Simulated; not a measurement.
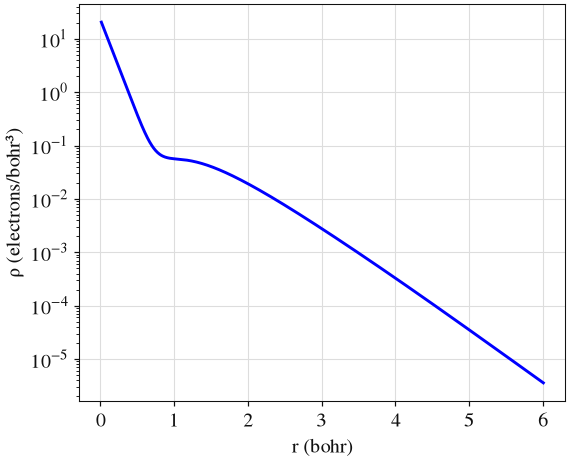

Be⁺ (Z = 4, 3 electrons) in the configuration 1s1 2s2 (both spins equally filled). All numbers are computed, not measured: scalar-relativistic Kohn-Sham, BLYP, spin-polarised, spherical densities, finite nucleus (the in-house radial solver).

The plot shows the electron density ρ(r) on a logarithmic scale.

What does the plot show?

The density falls from 20 electrons/bohr³ at the inner end (r = 0.013 bohr) to 0.001 at r = 3.49 bohr, a common measure of the size of an atom or ion. The highest occupied orbital, 2s (⟨r⟩ = 1.93 bohr, −17.9 eV), is also the most diffuse and sets the fall-off far out: over the last part drawn ln ρ falls by 2.3 per bohr, against 2√(−2ε) = 2.3 for the pure exponential. The steps in the slope mark the shells; the radial density has its minima at 0.79 bohr.

Timing: the run behind this took 0.3 s of wall time on one thread of Arm Neoverse V2. The host was shared with other jobs, which can slow a run.
